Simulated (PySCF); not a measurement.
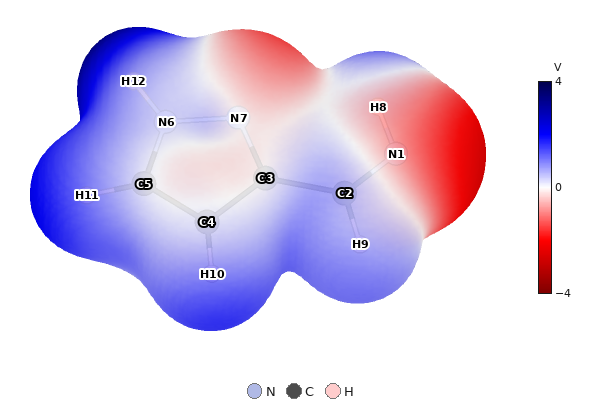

*C$_{4}$H$_{5}$N$_{3}$. The electrostatic potential painted on the density surface at 0.004 e/bohr³, seen at a tilt; red is negative and blue positive.*

Geometry: GFN2-xTB.

Computed with PySCF, CAM-B3LYP/def2-SVPD, SCF density, gas phase.

Input file:

```
{"job": {"kind": "uv", "xc": "CAM-B3LYP", "basis": "def2-SVPD", "nstates": 8, "ntriplets": 3}, "charge": 0, "multiplicity": 1}
N     -2.730008    -0.566869     0.003385
C     -1.822771     0.299710    -0.105586
C     -0.386408     0.087573    -0.027916
C      0.639970     1.053310    -0.147073
C      1.805075     0.345989    -0.000662
N      1.449623    -0.944176     0.189814
N      0.140449    -1.117050     0.176161
H     -2.370658    -1.508473     0.162961
H     -2.133998     1.327494    -0.277131
H      0.523131     2.103914    -0.314722
H      2.830434     0.654989    -0.016895
H      2.056359    -1.737097     0.331637
```

Command:

```sh
OMP_NUM_THREADS=1 python probes_run.py task.json out
```

### Where is the surface potential most negative and most positive?

The most negative region (about −2.5 V) lies over N1, the most positive (about +3.5 V) over H12. N1 is a likely acceptor of a hydrogen bond.

### What dipole moment does the calculation give?

Its dipole moment is 5.08 D.

The TDDFT CAM-B3LYP/def2-SVPD run behind this (12 atoms in its input) took 19 s on one thread of AMD EPYC 9R45, with a peak memory of 0.77 GiB. The host was shared with other jobs.
